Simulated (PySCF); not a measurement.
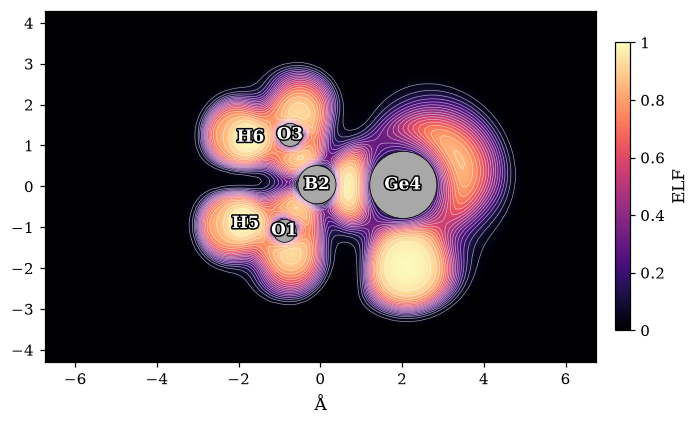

*BGeH4O2···NH3···NH3···NH3 (SMILES O[B](O)[GeH2-].N.N.N) (charge −1). ELF on the plane of atoms B2, O1 and H5. Grey discs cover the atomic cores.*

Geometry: GFN2-xTB.

Computed with PBE0-D3(BJ)/def2-SVP, SCF density, gas phase (PySCF).

```xyz
20

O     1.8513   -0.1568   -0.2516
B     0.7644   -0.3707    0.5675
O     1.0239   -0.9081    1.8166
Ge   -1.2568   -0.1523   -0.0243
H     2.7069   -0.3572    0.1537
H     1.9629   -1.0312    2.0167
H    -0.8347    1.0085   -1.2013
H    -1.4362    1.1434    1.1050
N    -2.5216    3.4240   -0.8520
H    -2.2569    3.6522    0.1023
H    -3.4395    2.9942   -0.7834
H    -1.9008    2.6520   -1.1071
N     1.2399    1.8134    3.4022
H     0.3636    2.1414    3.7987
H     1.3950    2.3980    2.5806
H     1.0257    0.8924    3.0229
N     0.8722    2.9289    0.5354
H     0.0676    2.3228    0.7260
H     0.5326    3.6111   -0.1373
H     1.5001    2.3191    0.0181
```

> Interpret the plot.

The plane passes through O, B, Ge and H nuclei.
B–O (1.38 Å): the ELF peaks at about 0.90 between the atoms: a polar covalent bond.
Ge–B (2.12 Å): the ELF peaks at about 1 in the valence shell of B, 0.8 Å from its nucleus, and is about 0.80 at the midpoint.
O–H (0.97 Å): the ELF climbs to about 1 towards the hydrogen, as it does in any bond to H; a covalent bond by its length.
The ELF also peaks beside O1, Ge4 and O3, away from the bonds: lone-pair regions.

Timing: the PySCF run behind this (20 atoms in its input) took 7.2 min (wall time) on one thread of Intel Xeon at 2.5 GHz, with a peak memory of 0.65 GiB. The host was shared with other jobs, which can slow a run.
